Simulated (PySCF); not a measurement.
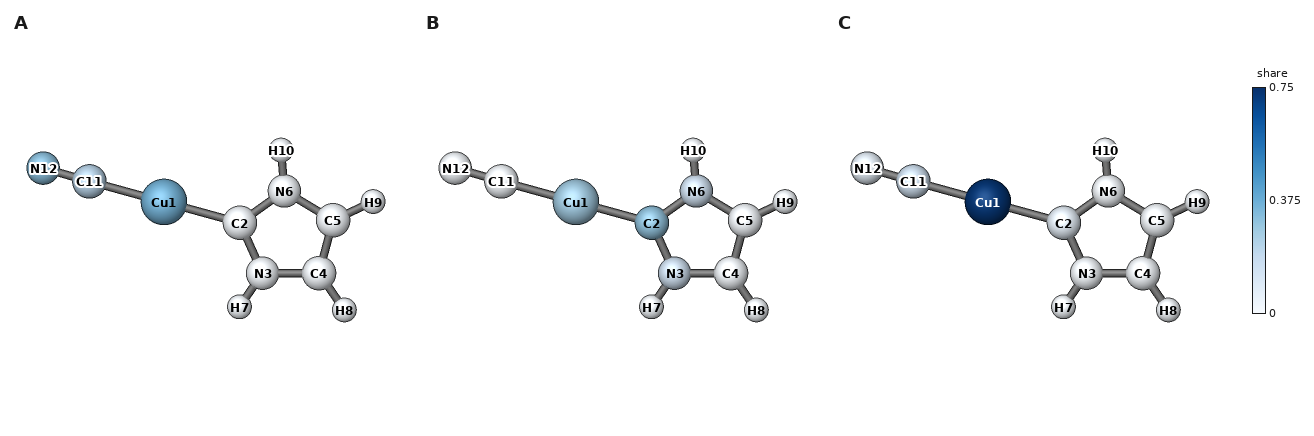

Each panel colours the atoms by their Löwdin share in one orbital (up to four of the largest shares; other atoms are shown as zero). The species is neutral and a spin singlet. The computed structure is the end point of a PBE0-D3(BJ)/def2-SVP optimisation. No frequency run is at hand to confirm it as a minimum. Level of theory: CAM-B3LYP/def2-SVPD (PySCF 2.14.0).

### The panels show the HOMO−1, HOMO, LUMO, in some order. Which is which?

A: HOMO−1, −8.56 eV; Cu1 0.35, N12 0.31, C11 0.21
B: LUMO, 0.00 eV; C2 0.30, Cu1 0.27, N6 0.14, N3 0.14
C: HOMO, −8.34 eV; Cu1 0.73, C11 0.14, N12 0.06, C2 0.06

The TDDFT CAM-B3LYP/def2-SVPD run behind this (12 atoms in its input) needed 10 min on one thread of Intel Xeon at 2.5 GHz, with a peak memory of 1.2 GiB. The host was shared with other jobs.
